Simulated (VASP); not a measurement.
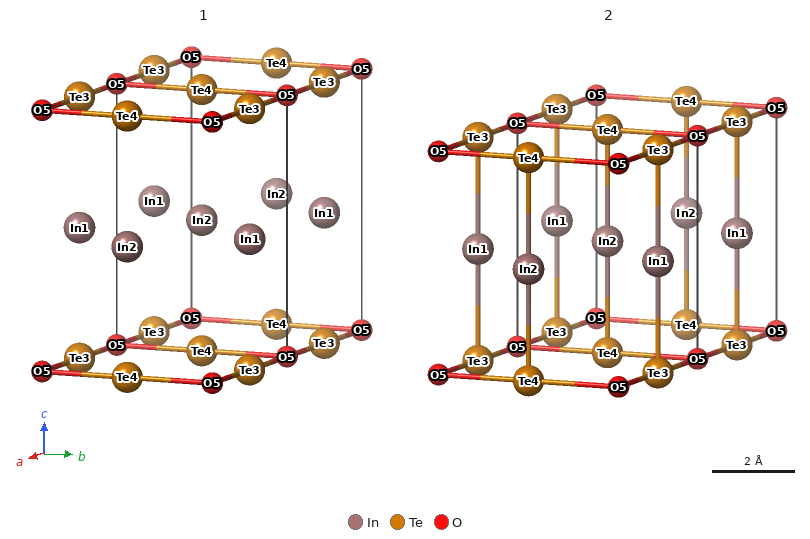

Two geometries of solid In$_{2}$Te$_{2}$O (a generated structure, set up in P4/mmm), drawn at one scale. One is the start of a relaxation, the other its converged end. A ball-and-stick model of the cell of the calculation, repeated 2 × 1 × 1 with one cell outlined, seen slightly off an axis.

Level of theory: Kohn-Sham DFT of a periodic cell, PBE, VASP PAW PBE potentials, recommended in VASP 6.6.1. (plane-wave cutoff 520 eV; k-point mesh 3 × 3 × 3; occupations gaussian; smearing width 0.15 eV; no spin polarisation)

Question: Which one is relaxed?

Answer: Structure 1 is the relaxed one. The run lets cell and atoms move. The energy falls by 307 meV per atom in 7 geometry steps. All forces vanish by symmetry, so only the cell relaxes. The pressure goes from 3.31 to −0.22 GPa. No atom moves by more than 0.005 Å relative to the cell. The volume changes by +4.6 %, with a = b 4.812 → 4.549 Å (−5.5 %), c 5.530 → 6.475 Å (+17.1 %). Among the contacts that change: In1–Te3 2.765 → 3.237 Å, Te3–O5 2.406 → 2.274 Å. The space group stays P4/mmm (No. 123).

Limits of the set-up: layers or molecules are held without a dispersion correction, so their spacing is unreliable.

Timing: the PBE cell relaxation behind this (5 atoms in its input) took 47 s (wall time) on one MPI rank of Intel Xeon Platinum 8488C (Sapphire Rapids). Command: `mpirun -np 1 vasp_std > vasp.out`. The host was shared with other jobs, which can slow a run.
